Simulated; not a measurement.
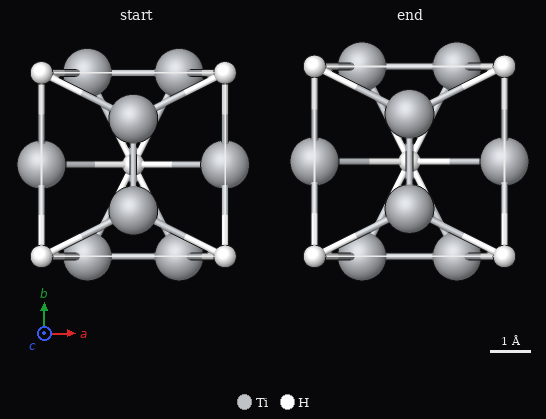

The structure of crystalline Ti3H (built on the A15_223 type) (coarse preliminary run) before (left) and after (right) a relaxation, at one scale.

The picture is a ball-and-stick view of the cell of the calculation, seen along the c axis.

Case: A15 type (Pm-3n, No. 223).

Computed with DFT r2SCAN, scalar-relativistic, plane waves, PAW.

Input file:
```yaml
crystal:
  lattice:
    - [4.6865173643, 0.0, 0.0]
    - [0.0, 4.6865173643, 0.0]
    - [0.0, 0.0, 4.6865173643]
  atoms:
    - { symbol: Ti, position: [0.0, 0.5, 0.25] }
    - { symbol: Ti, position: [0.0, 0.5, 0.75] }
    - { symbol: Ti, position: [0.25, 0.0, 0.5] }
    - { symbol: Ti, position: [0.75, 0.0, 0.5] }
    - { symbol: Ti, position: [0.5, 0.75, 0.0] }
    - { symbol: Ti, position: [0.5, 0.25, 0.0] }
    - { symbol: H, position: [0.0, 0.0, 0.0] }
    - { symbol: H, position: [0.5, 0.5, 0.5] }
basis:
  ecutwfc: 500
kpoints:
  mp_grid: { grid: [4, 4, 4] }
hamiltonian:
  xc: r2scan
scf:
  occupations: { method: gaussian, width: 0.1 }
  lower_state_search: "off"
output:
  forces: true
  stress: true
  eigenvalues: true
relax:
  adjacent_minimum: "off"
  f_tol: 0.04
  max_steps: 70
  cell: { stress_tol: 0.4 }
```

Run as
```bash
dft run input.yaml --threads 1 --pin off --max-ram 2560MiB --backend cpu --events-out ev --progress --plain --runs-dir out
```

### Describe what moved and what it gained.

No atom moves by more than 0.005 Å relative to the cell. Cell: a = b = c 4.687 → 4.850 Å (+3.5 %). Volume +10.8 %. Near-neighbour distances that change, for instance: Ti1–Ti3 2.870 → 2.970 Å, Ti1–H7 2.620 → 2.711 Å, Ti1–Ti2 2.343 → 2.425 Å. The space group stays Pm-3n (No. 223). After 1 accepted move (2 points after the start) the energy has fallen by 48.7 meV per atom. All forces vanish by symmetry, so only the cell relaxes. The pressure goes from 11.63 to 0.35 GPa. At 1 point the geometry stayed and the basis and grid were re-selected for the new cell (energy shift of 1.1 meV per atom at most each time). Cost: 25 s on 1 thread of Arm Neoverse V2 (shared host), peak memory 0.57 GiB.
